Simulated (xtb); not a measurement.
Energy and gradient calculation, with input and output: B2P2H8 (charge +1)

System: B2P2H8, charge +1, multiplicity 2.
Method: GFN2-xTB (xtb 6.7.1).

The geometry is that of the parent species in another charge or spin state. The geometry comes from this level: GFN2-xTB.

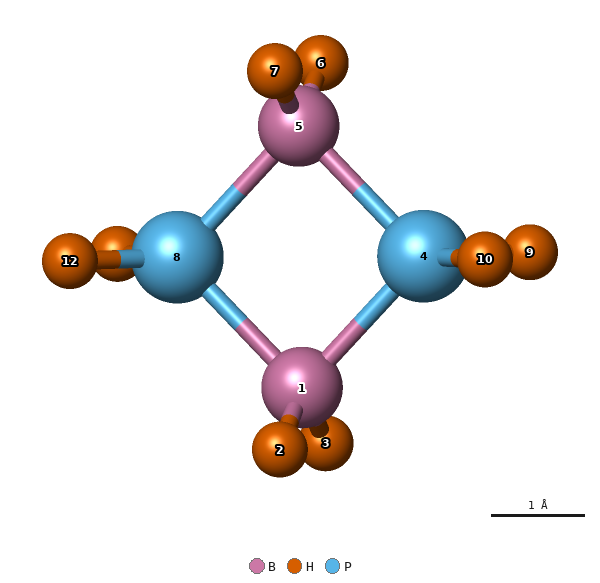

The structure as given in the input (ball-and-stick view, seen at a tilt; atoms are numbered from 1 in the order of the input). Bond lengths as drawn: B–H 1.18 Å, B–P 1.96 Å and H–P 1.39 Å.

The input (coord):
```
$coord
     -2.638605690554      0.153748117500     -0.305115180082  b
     -3.586076574919      1.434566690248     -1.878349973356  h
     -4.066388264015     -0.985208715074      0.989838544079  h
     -0.076855161489      1.973951218000      1.659425201818  p
      2.640174163237     -0.144715226624      0.295061837099  b
      3.607732836307     -1.418560709973      1.861625897153  h
      4.050911407054      1.002669784465     -1.011457010945  h
      0.076193757345     -1.978448766177     -1.654700886506  p
     -0.369781608067      2.044173440791      4.265584294812  h
      0.107015190438      4.570964036551      1.335620630363  h
     -0.111569430398     -4.570510502281     -1.297353676339  h
      0.367268272321     -2.082648264689     -4.260160780834  h
$end
```

File detailed.inp:
```
$chrg 1
$spin 1
$end
```

Hardware: 1 thread of Intel Xeon (Sapphire Rapids), 192 GiB of memory available, shared host.

Launch command:
```bash
xtb coord --input detailed.inp --gfn 2 --grad -P 1 > coord.out
```

Output:
```
* xtb version 6.7.1
   ID    Z sym.   atoms
    1    5 b      1, 5
    2    1 h      2, 3, 6, 7, 9-12
    3   15 p      4, 8

           -------------------------------------------------
          |                Calculation Setup                |
           -------------------------------------------------

          program call               : xtb coord --input detailed.inp --gfn 2 --grad -P 1
          coordinate file            : coord
          omp threads                :                     1

           -------------------------------------------------
          |                 G F N 2 - x T B                 |
           -------------------------------------------------

      * Hamiltonian:
        H0-scaling (s, p, d)           1.850000    2.230000    2.230000
        zeta-weighting                 0.500000
      * Dispersion:
        s8                             2.700000
        a1                             0.520000
        a2                             5.000000
        s9                             5.000000
      * Repulsion:
        kExp                           1.500000    1.000000
        rExp                           1.000000
      * Coulomb:
        alpha                          2.000000
        third order                    shell-resolved
        anisotropic                    true
        a3                             3.000000
        a5                             4.000000
        cn-shift                       1.200000
        cn-exp                         4.000000
        max-rad                        5.000000

          ...................................................
          :                      SETUP                      :
          :.................................................:
          :  # basis functions                  36          :
          :  # atomic orbitals                  34          :
          :  # shells                           18          :
          :  # electrons                        23          :
          :  max. iterations                   250          :
          :  Hamiltonian                  GFN2-xTB          :
          :  restarted?                      false          :
          :  GBSA solvation                  false          :
          :  PC potential                    false          :
          :  electronic temp.          300.0000000     K    :
          :  accuracy                    1.0000000          :
          :  -> integral cutoff          0.2500000E+02      :
          :  -> integral neglect         0.1000000E-07      :
          :  -> SCF convergence          0.1000000E-05 Eh   :
          :  -> wf. convergence          0.1000000E-03 e    :
          :  Broyden damping             0.4000000          :
          :  net charge                          1          :
          :  unpaired electrons                  1          :
          ...................................................

 iter      E             dE          RMSdq      gap      omega  full diag
   1    -11.0363057 -0.110363E+02  0.892E+00    5.03       0.0  T
   2    -11.1882605 -0.151955E+00  0.621E+00    5.86       1.0  T
   3    -11.1956552 -0.739467E-02  0.298E+00    5.24       1.0  T
   4    -11.2071070 -0.114518E-01  0.117E+00    5.51       1.0  T
   5    -11.2105390 -0.343205E-02  0.882E-01    5.33       1.0  T
   6    -11.2170879 -0.654888E-02  0.226E-01    5.47       1.0  T
   7    -11.2173508 -0.262903E-03  0.697E-02    5.46       1.0  T
   8    -11.2173828 -0.319750E-04  0.112E-02    5.46       2.6  T
   9    -11.2173828  0.375987E-07  0.855E-03    5.45       3.4  T
  10    -11.2173831 -0.371053E-06  0.552E-03    5.45       5.2  T
  11    -11.2173833 -0.163979E-06  0.292E-03    5.45       9.9  T
  12    -11.2173834 -0.647841E-07  0.938E-04    5.45      30.8  T
  13    -11.2173834 -0.617452E-08  0.364E-04    5.45      79.4  T

   *** convergence criteria satisfied after 13 iterations ***

         #    Occupation            Energy/Eh            Energy/eV
      -------------------------------------------------------------
         1        2.0000           -0.8527694             -23.2050
       ...           ...                  ...                  ...
         6        2.0000           -0.6461078             -17.5815
         7        2.0000           -0.6403793             -17.4256
         8        2.0000           -0.6060462             -16.4914
         9        2.0000           -0.5991307             -16.3032
        10        2.0000           -0.5957890             -16.2122
        11        2.0000           -0.5933522             -16.1459
        12        1.0000           -0.5668624             -15.4251 (HOMO)
        13                         -0.3664279              -9.9710 (LUMO)
        14                         -0.3334049              -9.0724
        15                         -0.3280466              -8.9266
        16                         -0.3152766              -8.5791
        17                         -0.2879825              -7.8364
       ...                                ...                  ...
        34                          1.6154210              43.9578
      -------------------------------------------------------------
                  HL-Gap            0.2004345 Eh            5.4541 eV
             Fermi-level           -0.5233581 Eh          -14.2413 eV

 SCC (total)                   0 d,  0 h,  0 min,  0.009 sec
 SCC setup                      ...        0 min,  0.000 sec (  1.189%)
 Dispersion                     ...        0 min,  0.000 sec (  1.876%)
 classical contributions        ...        0 min,  0.000 sec (  0.208%)
 integral evaluation            ...        0 min,  0.002 sec ( 18.574%)
 iterations                     ...        0 min,  0.004 sec ( 50.986%)
 molecular gradient             ...        0 min,  0.002 sec ( 25.402%)
 printout                       ...        0 min,  0.000 sec (  1.642%)

         :::::::::::::::::::::::::::::::::::::::::::::::::::::
         ::                     SUMMARY                     ::
         :::::::::::::::::::::::::::::::::::::::::::::::::::::
         :: total energy             -11.117375775354 Eh    ::
         :: gradient norm              0.044308086447 Eh/a0 ::
         :: HOMO-LUMO gap              5.454101025741 eV    ::
         ::.................................................::
         :: SCC energy               -11.217371811456 Eh    ::
         :: -> isotropic ES            0.125909294331 Eh    ::
         :: -> anisotropic ES         -0.006089777371 Eh    ::
         :: -> anisotropic XC          0.005642767382 Eh    ::
         :: -> dispersion             -0.007378092205 Eh    ::
         :: repulsion energy           0.099996036101 Eh    ::
         :: add. restraining           0.000000000000 Eh    ::
         :: total charge               1.000000000034 e     ::
         :::::::::::::::::::::::::::::::::::::::::::::::::::::

           -------------------------------------------------
          |                Property Printout                |
           -------------------------------------------------

    * Orbital Energies and Occupations

         #    Occupation            Energy/Eh            Energy/eV
      -------------------------------------------------------------
         1        2.0000           -0.8527694             -23.2050
         2        2.0000           -0.8383509             -22.8127
         3        2.0000           -0.6882887             -18.7293
         4        2.0000           -0.6846140             -18.6293
         5        2.0000           -0.6604932             -17.9729
         6        2.0000           -0.6461078             -17.5815
         7        2.0000           -0.6403793             -17.4256
         8        2.0000           -0.6060462             -16.4914
         9        2.0000           -0.5991307             -16.3032
        10        2.0000           -0.5957890             -16.2122
        11        2.0000           -0.5933522             -16.1459
        12        1.0000           -0.5668624             -15.4251 (HOMO)
        13                         -0.3664279              -9.9710 (LUMO)
        14                         -0.3334049              -9.0724
        15                         -0.3280466              -8.9266
        16                         -0.3152766              -8.5791
        17                         -0.2879825              -7.8364
        18                         -0.2806699              -7.6374
        19                         -0.1746486              -4.7524
        20                         -0.1630031              -4.4355
        21                         -0.1522408              -4.1427
        22                         -0.0938742              -2.5544
        23                          0.0279285               0.7600
       ...                                ...                  ...
        34                          1.6154210              43.9578
      -------------------------------------------------------------
                  HL-Gap            0.2004345 Eh            5.4541 eV
             Fermi-level           -0.5233581 Eh          -14.2413 eV

     #   Z          covCN         q      C6AA      α(0)
     1   5 b        3.762     0.109    20.773     7.354
     2   1 h        0.934     0.005     2.969     2.694
     3   1 h        0.934     0.006     2.962     2.691
     4  15 p        4.603     0.233   150.303    22.023
     5   5 b        3.762     0.109    20.773     7.354
     6   1 h        0.934     0.006     2.962     2.691
     7   1 h        0.934     0.005     2.969     2.694
     8  15 p        4.603     0.233   150.301    22.023
     9   1 h        0.977     0.074     2.041     2.232
    10   1 h        0.977     0.074     2.032     2.228
    11   1 h        0.977     0.074     2.036     2.230
    12   1 h        0.977     0.074     2.037     2.230

 Mol. C6AA /au·bohr⁶  :       2130.279348
 Mol. C8AA /au·bohr⁸  :      80332.897687
 Mol. α(0) /au        :         78.444191

Wiberg/Mayer (AO) data.
largest (>0.10) Wiberg bond orders for each atom

 ---------------------------------------------------------------------------
     #   Z sym  total        # sym  WBO       # sym  WBO       # sym  WBO
 ---------------------------------------------------------------------------
     1   5 b    3.511 --     2 h    0.888     3 h    0.888     8 p    0.757
                             4 p    0.757
     2   1 h    0.998 --     1 b    0.888
     3   1 h    0.998 --     1 b    0.888
     4  15 p    3.690 --     9 h    0.915    10 h    0.914     5 b    0.758
                             1 b    0.757     8 p    0.186
     5   5 b    3.511 --     7 h    0.888     6 h    0.888     4 p    0.758
                             8 p    0.757
     6   1 h    0.998 --     5 b    0.888
     7   1 h    0.998 --     5 b    0.888
     8  15 p    3.690 --    12 h    0.914    11 h    0.914     1 b    0.757
                             5 b    0.757     4 p    0.186
     9   1 h    0.995 --     4 p    0.915
    10   1 h    0.994 --     4 p    0.914
    11   1 h    0.995 --     8 p    0.914
    12   1 h    0.995 --     8 p    0.914
 ---------------------------------------------------------------------------

Topologies differ in total number of bonds
Writing topology from bond orders to xtbtopo.mol

molecular dipole:
                 x           y           z       tot (Debye)
 q only:       -0.000      -0.003       0.003
   full:       -0.001      -0.006       0.006       0.020
molecular quadrupole (traceless):
                xx          xy          yy          xz          yz          zz
 q only:       -3.084      -0.309       2.517      -0.103       5.500       0.567
  q+dip:       -5.829       0.032       3.731      -0.655       4.507       2.098
   full:       -5.348      -0.082       3.609      -0.518       5.205       1.739

           -------------------------------------------------
          | TOTAL ENERGY              -11.117375775354 Eh   |
          | GRADIENT NORM               0.044308086447 Eh/α |
          | HOMO-LUMO GAP               5.454101025741 eV   |
           -------------------------------------------------

------------------------------------------------------------------------
------------------------------------------------------------------------
 total:
 *  cpu-time:     0 d,  0 h,  0 min,  0.019 sec
 * ratio c/w:     1.000 speedup
 SCF:
 *  cpu-time:     0 d,  0 h,  0 min,  0.009 sec
 * ratio c/w:     1.000 speedup
```

Key numbers:

| quantity | value |
| --- | --- |
| outcome | converged |
| electrons treated | 23 |
| total energy | −11.117376 hartree |
| dispersion energy | −0.007378 hartree |
| basis functions | 36 |
| largest force | 1.450 eV/Å |
| peak memory | 0.069 GiB |
